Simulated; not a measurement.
The input:

```
crystal:
  lattice:
    - [1.6395244267, 0.9465798691, 5.8397266973]
    - [-1.6395244267, 0.9465798691, 5.8397266973]
    - [0.0, -1.8931597382, 5.8397266973]
  atoms:
    - { symbol: Hf, position: [0.4815135482, 0.4815135482, 0.4815135482] }
    - { symbol: W, position: [0.6466145044, 0.6466145044, 0.6466145044] }
    - { symbol: C, position: [0.927423361, 0.927423361, 0.927423361] }
    - { symbol: C, position: [0.7591100463, 0.7591100463, 0.7591100463] }
basis:
  ecutwfc: 420
kpoints:
  mp_grid: { grid: [18, 18, 18] }
  band_path:
    path:
      - [[0.0, 0.0, 0.0], [-0.5, -0.5, -0.5], [-0.5, -0.1841828, -0.8158172]]
      - [[-0.1841828, 0.1841828, -0.5], [0.0, 0.0, -0.5], [0.0, 0.0, 0.0], [0.0, 0.3420914, -0.3420914]]
      - [[-0.3420914, 0.0, -0.6579086], [-0.5, 0.0, -0.5], [0.0, 0.0, 0.0]]
    npoints: 14
hamiltonian:
  xc: pbe
scf:
  occupations: { method: gaussian, width: 0.1 }
  n_extra_bands: 10
output:
  forces: true
  stress: true
  eigenvalues: true
  populations: true
  dos: { projected: true, de: 0.02, nscf_kmesh: { grid: [22, 22, 22] } }
  bader: true
  write_density: true
  write_potential: true
  elf: true
  volumetric_format: npy
```

Launched with:
```bash
dft run input.yaml --threads 1 --pin off --max-ram 2560MiB --backend cpu --events-out ev --progress --plain --runs-dir out
```

What will the band structure and density of states look like? The path is Γ–T–H2|H0–L–Γ–S0|S2–F–Γ.

A metal: 2 bands cross the Fermi level along this path. The last band that the electron count would fill rises to 0.34 eV above the Fermi level at T, leaving holes there, and the next band dips to 0.21 eV below it between Γ and S0, holding electrons: an overlap of 0.55 eV. Bands cross the Fermi level on T–H2, L–Γ, Γ–S0 and F–Γ, and not on Γ–T, H0–L and S2–F. At L the nearest levels lie 0.24 eV below and 1.14 eV above the Fermi level.

The structure is an invented one, so it need not be a known or stable phase. Spin-orbit coupling is left out, which matters for W and Hf.

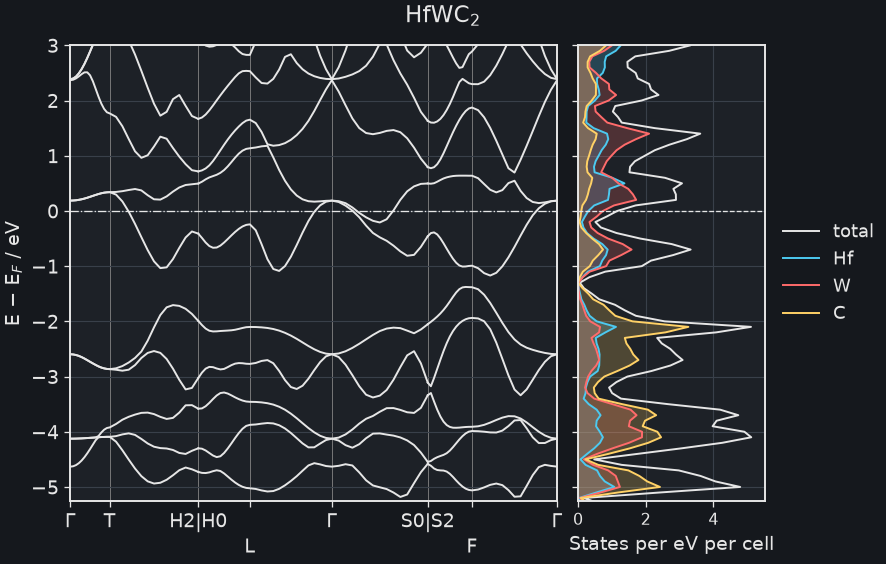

Band structure and density of states. Energies are counted from the Fermi level. The partial curves are projected on Löwdin-orthogonalised atomic shells.

Run time: the PBE single point behind this (4 atoms in its input) took 5.1 min of wall time on one thread of Arm Neoverse V2, with a peak memory of 1.4 GiB. The host was shared with other jobs. The program was a development build.
